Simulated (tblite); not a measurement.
**Run report: C4H9NOSi2 (charge +1), geometry relaxation (part 3 of 4)**

C4H9NOSi2, charge +1, multiplicity 2, SMILES O=C[C+]=[C][SiH2]NC[SiH3]; GFN2-xTB geometry optimisation, gas phase (tblite 0.8.0). It belongs to a series of runs on one base structure; here: electron removed.

Geometry of the input (Å):
```
O  5.2308  0.2700  1.2556
C  4.5510  0.9081  0.3809
C  3.1524  0.7714  0.3483
C  1.8469  0.9144  0.3903
Si 0.8099  -0.4973  -0.1288
N  -0.8442  0.0517  -0.2217
C  -1.8855  -0.8123  0.0951
Si -3.4816  0.1666  -0.1132
H  5.0829  1.5367  -0.3103
H  0.8523  -1.6411  0.8182
H  1.1978  -1.0241  -1.4537
H  -1.0459  0.8908  -0.7712
H  -1.9968  -1.6736  -0.6051
H  -1.8428  -1.2425  1.0998
H  -3.1065  1.5714  -0.4222
H  -4.2805  -0.3710  -1.2245
H  -4.2473  0.1927  1.1514
```

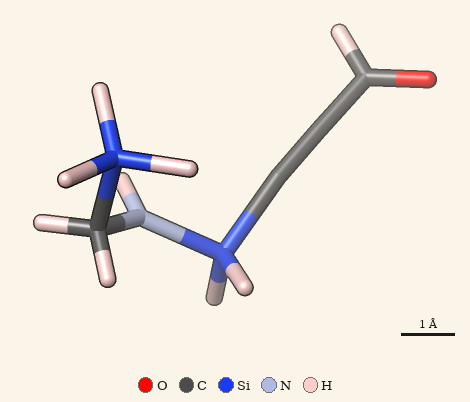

Fig. 1: The geometry at step 183 of the log (stick view, seen at a tilt).

Trajectory as extended XYZ, continued:
```
17
Properties=species:S:1:pos:R:3:forces:R:3 step=139 energy=-627.61530
O     4.6945    1.5794    1.4060    0.0030  -0.0110   0.0110
C     3.8018    1.6357    0.6164   -0.0170  -0.0040   0.0060
C     2.7805    0.6410    0.4352    0.0060  -0.0010  -0.0070
C     1.9198   -0.1938    0.2738   -0.0140   0.0210   0.0030
Si    0.6564   -1.5326    0.0518    0.0000  -0.0040  -0.0020
N    -0.6073   -0.6910   -0.8678    0.0050  -0.0060   0.0020
C    -1.9758   -0.7802   -0.7293   -0.0010   0.0040  -0.0120
Si   -2.6864    0.7611    0.4075   -0.0090  -0.0130  -0.0150
H     3.6664    2.4908   -0.0774    0.0130   0.0030  -0.0050
H     0.0249   -1.9383    1.3004   -0.0060   0.0060   0.0160
H     1.1689   -2.5821   -0.8246    0.0060   0.0100  -0.0090
H    -0.3064   -0.0282   -1.5704   -0.0010  -0.0300  -0.0250
H    -2.5125   -0.6686   -1.6700    0.0110   0.0170   0.0220
H    -2.2736   -1.6824   -0.2030    0.0170   0.0090  -0.0070
H    -2.1284    1.9404   -0.2497   -0.0120  -0.0070  -0.0060
H    -4.1239    0.5679    0.2712   -0.0130   0.0110   0.0190
H    -2.1061    0.4929    1.7188    0.0120  -0.0040   0.0100
17
Properties=species:S:1:pos:R:3:forces:R:3 step=145 energy=-627.61863
O     4.6667    1.5630    1.4489   -0.0310  -0.0030  -0.0010
C     3.7993    1.6367    0.6320    0.0460  -0.0100  -0.0140
C     2.7712    0.6543    0.4218   -0.0400   0.0070   0.0250
C     1.8954   -0.1654    0.2621    0.0310  -0.0030   0.0180
Si    0.6468   -1.5206    0.0505   -0.0170   0.0080  -0.0130
N    -0.6093   -0.7071   -0.9035   -0.0230   0.0130  -0.0300
C    -1.9751   -0.7819   -0.7367    0.0100   0.0060   0.0000
Si   -2.6639    0.7584    0.4192    0.0200  -0.0590   0.0480
H     3.7055    2.4938   -0.0664   -0.0100  -0.0150   0.0060
H    -0.0276   -1.9057    1.2860    0.0530   0.0150  -0.0040
H     1.1810   -2.5808   -0.7994    0.0110   0.0060   0.0030
H    -0.3128   -0.0799   -1.6406   -0.0050  -0.0250   0.0230
H    -2.5315   -0.6549   -1.6622    0.0020  -0.0240  -0.0150
H    -2.2634   -1.6863   -0.2085   -0.0340   0.0390   0.0000
H    -2.1535    1.9317   -0.2802    0.0160   0.0370  -0.0130
H    -4.1029    0.5509    0.3532   -0.0370  -0.0050   0.0040
H    -2.0328    0.5058    1.7127    0.0070   0.0120  -0.0360
17
Properties=species:S:1:pos:R:3:forces:R:3 step=151 energy=-627.62175
O     4.6456    1.5242    1.5326    0.0060   0.0100  -0.0180
C     3.8370    1.6131    0.6588   -0.0210   0.0230   0.0190
C     2.7857    0.6633    0.4153   -0.0040  -0.0060  -0.0100
C     1.9064   -0.1469    0.2296   -0.0060  -0.0050   0.0320
Si    0.6480   -1.4949    0.0267    0.0250   0.0110   0.0020
N    -0.6257   -0.6863   -0.9067    0.0020  -0.0240   0.0040
C    -1.9880   -0.7886   -0.7274   -0.0110   0.0120   0.0040
Si   -2.6924    0.7510    0.4120   -0.0340   0.0320  -0.0350
H     3.8153    2.4606   -0.0578    0.0060  -0.0450   0.0100
H     0.0102   -1.8859    1.2808    0.0350   0.0210  -0.0360
H     1.1786   -2.5506   -0.8321   -0.0050   0.0080   0.0020
H    -0.3453   -0.0516   -1.6434   -0.0150  -0.0270   0.0110
H    -2.5561   -0.6900   -1.6488   -0.0070  -0.0080  -0.0310
H    -2.2567   -1.6877   -0.1819   -0.0050  -0.0070   0.0030
H    -2.2901    1.9110   -0.3812   -0.0140   0.0070   0.0280
H    -4.1230    0.4657    0.4488    0.0460   0.0050   0.0120
H    -1.9565    0.6056    1.6638    0.0020  -0.0090   0.0010
17
Properties=species:S:1:pos:R:3:forces:R:3 step=157 energy=-627.62392
O     4.6332    1.5404    1.5432   -0.0200   0.0070  -0.0120
C     3.8248    1.6130    0.6678    0.0210   0.0160  -0.0010
C     2.7738    0.6615    0.4334    0.0270   0.0180   0.0200
C     1.8979   -0.1535    0.2561   -0.0120   0.0080  -0.0190
Si    0.6448   -1.4989    0.0231   -0.0030  -0.0150  -0.0100
N    -0.6263   -0.6968   -0.9207    0.0020   0.0030  -0.0050
C    -1.9902   -0.7796   -0.7393    0.0070  -0.0280   0.0140
Si   -2.6799    0.7597    0.4114    0.0180   0.0140  -0.0140
H     3.8102    2.4425   -0.0697   -0.0020  -0.0260   0.0150
H     0.0061   -1.8858    1.2752   -0.0020  -0.0040  -0.0040
H     1.1853   -2.5520   -0.8325   -0.0060   0.0160   0.0000
H    -0.3413   -0.0770   -1.6682   -0.0020  -0.0190   0.0110
H    -2.5567   -0.6826   -1.6627   -0.0020   0.0020   0.0080
H    -2.2652   -1.6731   -0.1869   -0.0180  -0.0060  -0.0100
H    -2.3206    1.9256   -0.3921   -0.0110   0.0080   0.0170
H    -4.0995    0.4496    0.5118   -0.0080   0.0030  -0.0120
H    -1.9033    0.6191    1.6392    0.0130   0.0040   0.0010
17
Properties=species:S:1:pos:R:3:forces:R:3 step=164 energy=-627.62502
O     4.6237    1.5417    1.5717    0.0050   0.0060   0.0150
C     3.8321    1.6092    0.6812   -0.0070  -0.0050  -0.0050
C     2.7744    0.6660    0.4428   -0.0030  -0.0020  -0.0040
C     1.8915   -0.1378    0.2477   -0.0020  -0.0020   0.0030
Si    0.6442   -1.4907    0.0174    0.0030   0.0000  -0.0020
N    -0.6351   -0.7069   -0.9288    0.0050  -0.0040  -0.0030
C    -1.9981   -0.7854   -0.7397    0.0000   0.0050   0.0020
Si   -2.6736    0.7620    0.4100    0.0040   0.0040   0.0110
H     3.8398    2.4246   -0.0700    0.0010   0.0030  -0.0050
H     0.0066   -1.8783    1.2694    0.0020  -0.0080   0.0030
H     1.1914   -2.5384   -0.8393    0.0040   0.0020  -0.0030
H    -0.3538   -0.0991   -1.6868    0.0000   0.0010  -0.0020
H    -2.5671   -0.6863   -1.6608   -0.0150  -0.0020  -0.0020
H    -2.2781   -1.6767   -0.1863    0.0030  -0.0020   0.0060
H    -2.3642    1.9327   -0.4059    0.0030   0.0000   0.0000
H    -4.0850    0.4293    0.5522   -0.0030   0.0030  -0.0070
H    -1.8555    0.6462    1.6142    0.0010   0.0000  -0.0060
17
Properties=species:S:1:pos:R:3:forces:R:3 step=170 energy=-627.62520
O     4.6156    1.5509    1.5739   -0.0110   0.0050  -0.0020
C     3.8252    1.6105    0.6815    0.0070  -0.0070   0.0110
C     2.7696    0.6641    0.4466   -0.0070   0.0030  -0.0030
C     1.8852   -0.1387    0.2539    0.0110   0.0010  -0.0020
Si    0.6425   -1.4946    0.0173   -0.0020   0.0030   0.0020
N    -0.6350   -0.7114   -0.9325   -0.0090  -0.0030   0.0000
C    -1.9981   -0.7844   -0.7409   -0.0030   0.0040   0.0010
Si   -2.6656    0.7645    0.4129   -0.0090  -0.0010  -0.0120
H     3.8327    2.4211   -0.0752    0.0010   0.0020  -0.0040
H     0.0054   -1.8874    1.2681   -0.0030  -0.0040  -0.0030
H     1.1963   -2.5385   -0.8390    0.0050  -0.0040  -0.0100
H    -0.3520   -0.1040   -1.6903   -0.0030  -0.0030   0.0010
H    -2.5712   -0.6818   -1.6596    0.0060  -0.0030   0.0040
H    -2.2805   -1.6751   -0.1876    0.0050   0.0010   0.0050
H    -2.3607    1.9358   -0.4036    0.0070   0.0040  -0.0030
H    -4.0778    0.4331    0.5533    0.0060   0.0040   0.0050
H    -1.8387    0.6479    1.6102   -0.0010  -0.0020   0.0080
17
Properties=species:S:1:pos:R:3:forces:R:3 step=176 energy=-627.62561
O     4.5957    1.5538    1.5983    0.0100  -0.0040   0.0170
C     3.8266    1.6094    0.6876   -0.0190   0.0270  -0.0090
C     2.7664    0.6713    0.4421   -0.0030  -0.0090   0.0060
C     1.8794   -0.1283    0.2481    0.0020  -0.0060  -0.0040
Si    0.6426   -1.4901    0.0109   -0.0040  -0.0140  -0.0060
N    -0.6436   -0.7199   -0.9386    0.0060   0.0120   0.0070
C    -2.0053   -0.7887   -0.7345    0.0080  -0.0200  -0.0030
Si   -2.6613    0.7701    0.4092    0.0220  -0.0100   0.0140
H     3.8577    2.4119   -0.0773    0.0050  -0.0060  -0.0060
H     0.0125   -1.8927    1.2634    0.0050   0.0050  -0.0280
H     1.2096   -2.5238   -0.8512   -0.0100   0.0070   0.0050
H    -0.3668   -0.1158   -1.7013    0.0030  -0.0070  -0.0020
H    -2.5862   -0.6958   -1.6494    0.0100  -0.0020   0.0030
H    -2.2805   -1.6759   -0.1716   -0.0110   0.0070   0.0070
H    -2.3517    1.9375   -0.4113    0.0020  -0.0020  -0.0010
H    -4.0720    0.4422    0.5607   -0.0190   0.0080   0.0010
H    -1.8301    0.6471    1.6040   -0.0070   0.0120  -0.0010
17
Properties=species:S:1:pos:R:3:forces:R:3 step=183 energy=-627.62716
O     4.5259    1.6073    1.6296   -0.0370   0.0130  -0.0270
C     3.7844    1.6312    0.6943    0.0190   0.0050   0.0020
C     2.7291    0.6860    0.4511    0.0150   0.0010   0.0020
C     1.8564   -0.1278    0.2513    0.0020   0.0020   0.0050
Si    0.6443   -1.5093   -0.0039    0.0110  -0.0030  -0.0140
N    -0.6522   -0.7517   -0.9477    0.0010  -0.0060  -0.0020
C    -2.0119   -0.7991   -0.7241    0.0010   0.0090   0.0100
Si   -2.6170    0.7851    0.4145    0.0040   0.0200   0.0080
H     3.8469    2.3989   -0.1051   -0.0020  -0.0160   0.0270
H     0.0165   -1.9412    1.2375   -0.0070  -0.0020   0.0040
H     1.2412   -2.5148   -0.8774   -0.0130  -0.0070  -0.0070
H    -0.3784   -0.1683   -1.7274   -0.0090  -0.0010  -0.0050
H    -2.6037   -0.7096   -1.6323    0.0090   0.0000   0.0110
H    -2.2957   -1.6711   -0.1415    0.0060   0.0030  -0.0110
H    -2.2338    1.9440   -0.3890   -0.0020  -0.0240   0.0030
H    -4.0487    0.5409    0.5384    0.0170  -0.0060  -0.0010
H    -1.8105    0.6116    1.6205   -0.0160   0.0140  -0.0050
17
Properties=species:S:1:pos:R:3:forces:R:3 step=189 energy=-627.62931
O     4.3903    1.7071    1.7305   -0.1960   0.0150  -0.2910
C     3.7380    1.6478    0.7284    0.1230  -0.0210   0.2150
C     2.6912    0.6938    0.4768    0.0340  -0.0090  -0.0130
C     1.8379   -0.1354    0.2552   -0.0110  -0.0350  -0.0100
Si    0.6551   -1.5358   -0.0527   -0.0010   0.0020   0.0140
N    -0.6631   -0.7796   -0.9674   -0.0360   0.0250  -0.0010
C    -2.0137   -0.8029   -0.6921   -0.0070  -0.0200   0.0040
Si   -2.5630    0.8220    0.4212   -0.0390  -0.0310  -0.0440
H     3.8900    2.3270   -0.1374    0.0100  -0.0170   0.0780
H     0.0311   -2.0320    1.1684    0.0200   0.0270  -0.0120
H     1.2492   -2.5064   -0.9679    0.0150   0.0250   0.0040
H    -0.4163   -0.2126   -1.7683    0.0180  -0.0160   0.0070
H    -2.6381   -0.7360   -1.5804    0.0110   0.0220   0.0130
H    -2.2861   -1.6543   -0.0755    0.0110  -0.0070   0.0060
H    -2.2000    1.9343   -0.4519    0.0030   0.0210   0.0070
H    -3.9922    0.5899    0.6000    0.0380   0.0050   0.0030
H    -1.7174    0.6853    1.6022    0.0070   0.0120   0.0190
17
Properties=species:S:1:pos:R:3:forces:R:3 step=195 energy=-627.63165
O     4.2068    1.8238    1.8278   -0.3060  -0.0800  -0.5950
C     3.6787    1.6543    0.7629    0.2370   0.1150   0.3550
C     2.6690    0.6721    0.4756    0.0540   0.0310   0.0600
C     1.8286   -0.1668    0.2435   -0.0010  -0.0170  -0.0250
Si    0.6688   -1.5742   -0.1115    0.0140  -0.0180  -0.0090
N    -0.6761   -0.8095   -0.9786   -0.0270  -0.0050   0.0070
C    -2.0154   -0.8098   -0.6476    0.0160   0.0180  -0.0140
Si   -2.5145    0.8653    0.4204    0.0090  -0.0120  -0.0190
H     3.9294    2.2507   -0.1458    0.0030  -0.0630   0.1920
H     0.0766   -2.1285    1.0985    0.0010   0.0150  -0.0050
H     1.2900   -2.4810   -1.0747   -0.0260   0.0310   0.0160
H    -0.4531   -0.2666   -1.8040   -0.0100  -0.0250   0.0450
H    -2.6700   -0.7557   -1.5149   -0.0090   0.0020   0.0120
H    -2.2756   -1.6427    0.0006    0.0320   0.0400  -0.0080
H    -2.1616    1.9401   -0.5058   -0.0120  -0.0160   0.0190
H    -3.9386    0.6491    0.6474    0.0190   0.0040  -0.0070
H    -1.6501    0.7916    1.5952    0.0050  -0.0200  -0.0250
17
Properties=species:S:1:pos:R:3:forces:R:3 step=202 energy=-627.63622
O     4.1546    1.8581    1.8306   -0.0530   0.0010  -0.0860
C     3.6533    1.6616    0.7646    0.0350  -0.0190   0.0750
C     2.6601    0.6613    0.4819    0.0020   0.0280  -0.0110
C     1.8252   -0.1811    0.2436   -0.0020  -0.0030  -0.0060
Si    0.6673   -1.5880   -0.1180    0.0090   0.0000   0.0010
N    -0.6788   -0.8242   -0.9828   -0.0070   0.0030   0.0040
C    -2.0148   -0.8066   -0.6423    0.0090  -0.0020  -0.0020
Si   -2.4896    0.8728    0.4210    0.0100   0.0010   0.0110
H     3.9173    2.2408   -0.1441    0.0050   0.0040   0.0250
H     0.0720   -2.1484    1.0871    0.0070   0.0030  -0.0020
H     1.2988   -2.4713   -1.0932   -0.0200  -0.0130   0.0000
H    -0.4556   -0.2891   -1.8119    0.0010   0.0020   0.0030
H    -2.6783   -0.7504   -1.5029    0.0080  -0.0080   0.0070
H    -2.2729   -1.6338    0.0124   -0.0080   0.0150   0.0080
H    -2.1204    1.9400   -0.5047   -0.0080   0.0110  -0.0050
H    -3.9151    0.6758    0.6495   -0.0050   0.0020  -0.0060
H    -1.6300    0.7946    1.5983    0.0150  -0.0250  -0.0170
17
Properties=species:S:1:pos:R:3:forces:R:3 step=208 energy=-627.64049
O     3.9258    1.9814    1.8979    0.0370   0.0170   0.1640
C     3.5760    1.6775    0.8002   -0.0690   0.0170  -0.0870
C     2.6176    0.6560    0.4802    0.0130   0.0120   0.0110
C     1.8035   -0.2012    0.2258   -0.0310  -0.0570  -0.0250
Si    0.6798   -1.6269   -0.1751   -0.0450   0.0240   0.0120
N    -0.6977   -0.8765   -1.0026    0.0150   0.0310  -0.0050
C    -2.0136   -0.8107   -0.6026   -0.0140   0.0080   0.0410
Si   -2.4066    0.9138    0.4246   -0.0320   0.0280  -0.0330
H     3.9597    2.1755   -0.1107    0.0400   0.0100  -0.0650
H     0.1099   -2.2319    1.0219    0.0300   0.0010  -0.0250
H     1.3034   -2.4488   -1.2055    0.0070  -0.0360   0.0140
H    -0.5054   -0.3779   -1.8608    0.0190   0.0110  -0.0250
H    -2.7164   -0.7774   -1.4328    0.0080   0.0030   0.0180
H    -2.2574   -1.5966    0.1048   -0.0210  -0.0400   0.0050
H    -2.0247    1.9468   -0.5354   -0.0100  -0.0010  -0.0020
H    -3.8364    0.7660    0.6751    0.0350   0.0070   0.0040
H    -1.5244    0.8429    1.5842    0.0160  -0.0340  -0.0030
17
Properties=species:S:1:pos:R:3:forces:R:3 step=214 energy=-627.64671
O     3.6761    2.0977    1.9478    0.0320   0.1180   0.3890
C     3.4689    1.7114    0.8425   -0.0900  -0.1070  -0.2520
C     2.5290    0.6828    0.4833   -0.0220  -0.0610  -0.0500
C     1.7468   -0.1959    0.1980    0.0330   0.0170   0.0010
Si    0.6689   -1.6525   -0.2269    0.0510   0.0010  -0.0650
N    -0.7282   -0.9385   -1.0524   -0.0710   0.0400  -0.0170
C    -2.0179   -0.8130   -0.5789    0.0740   0.0480  -0.0480
Si   -2.2759    0.9538    0.4262   -0.0400  -0.0070   0.0070
H     3.9981    2.1168   -0.0394    0.0240  -0.0040  -0.1090
H     0.1404   -2.2967    0.9633   -0.0380   0.0020   0.0590
H     1.3043   -2.4776   -1.2474    0.0150   0.0200  -0.0090
H    -0.5705   -0.5052   -1.9559   -0.0190  -0.0330   0.1220
H    -2.7638   -0.7762   -1.3683   -0.0160   0.0150  -0.0120
H    -2.2550   -1.5685    0.1631    0.0170  -0.0250   0.0200
H    -1.9060    1.9608   -0.5662   -0.0100  -0.0250   0.0040
H    -3.6939    0.8774    0.7689    0.0610   0.0060  -0.0170
H    -1.3284    0.8354    1.5314    0.0000  -0.0050  -0.0210
17
Properties=species:S:1:pos:R:3:forces:R:3 step=220 energy=-627.65519
O     3.4484    2.1867    1.9744   -0.0650  -0.0650  -0.2490
C     3.3756    1.7265    0.8720    0.0950   0.0230   0.1960
C     2.4820    0.6734    0.4720    0.0330   0.0260   0.0050
C     1.7430   -0.2310    0.1572   -0.0270   0.0180   0.0060
Si    0.6760   -1.6903   -0.2783   -0.0060  -0.0250   0.0210
N    -0.7461   -0.9694   -1.0550   -0.0060   0.0130  -0.0110
C    -2.0128   -0.8081   -0.5391    0.0090  -0.0330  -0.0350
Si   -2.1945    0.9890    0.4235   -0.0220  -0.0230  -0.0110
H     4.0224    2.0564    0.0333   -0.0350   0.0210   0.0400
H     0.1834   -2.3431    0.9259   -0.0200  -0.0030   0.0000
H     1.2908   -2.4811   -1.3339    0.0230  -0.0180  -0.0280
H    -0.6060   -0.5486   -1.9649   -0.0350   0.0080   0.0320
H    -2.7905   -0.7666   -1.2993    0.0320  -0.0080   0.0060
H    -2.2353   -1.5494    0.2242    0.0110   0.0370  -0.0060
H    -1.8509    1.9546   -0.6177   -0.0160  -0.0050   0.0050
H    -3.5988    0.9300    0.8150    0.0290   0.0310   0.0120
H    -1.1939    0.8828    1.4797    0.0020   0.0030   0.0170
17
Properties=species:S:1:pos:R:3:forces:R:3 step=227 energy=-627.66147
O     3.1788    2.2814    1.9698   -0.0230  -0.1040  -0.2370
C     3.2562    1.7448    0.9026    0.0230   0.0750   0.1090
C     2.4074    0.6735    0.4533    0.0680   0.0400   0.0710
C     1.7007   -0.2493    0.1198   -0.0290  -0.0530  -0.0120
Si    0.6723   -1.7367   -0.3233    0.0050   0.0330  -0.0070
N    -0.7625   -1.0145   -1.0785   -0.0510  -0.0180   0.0090
C    -2.0008   -0.8014   -0.5177    0.0380   0.0350  -0.0110
Si   -2.0639    1.0175    0.4240    0.0130  -0.0200   0.0530
H     4.0103    2.0168    0.1362   -0.0150   0.0200   0.0620
H     0.1905   -2.3735    0.8934   -0.0120  -0.0400   0.0010
H     1.2804   -2.5239   -1.3872    0.0050   0.0140   0.0130
H    -0.6481   -0.6145   -2.0000   -0.0120   0.0090  -0.0190
H    -2.8089   -0.7407   -1.2414    0.0110  -0.0140  -0.0360
H    -2.2184   -1.5099    0.2740    0.0060  -0.0440   0.0240
H    -1.7481    1.9460   -0.6584   -0.0010   0.0090   0.0140
H    -3.4447    1.0274    0.8965    0.0340   0.0210   0.0040
H    -1.0081    0.8691    1.4258   -0.0580   0.0360  -0.0400
```

Cost: the GFN2-xTB geometry optimisation behind this (17 atoms in its input) needed 2.2 s (wall time) on one thread of Arm Neoverse V2, with a peak memory of 0.18 GiB. The host was shared with other jobs, which can slow a run.
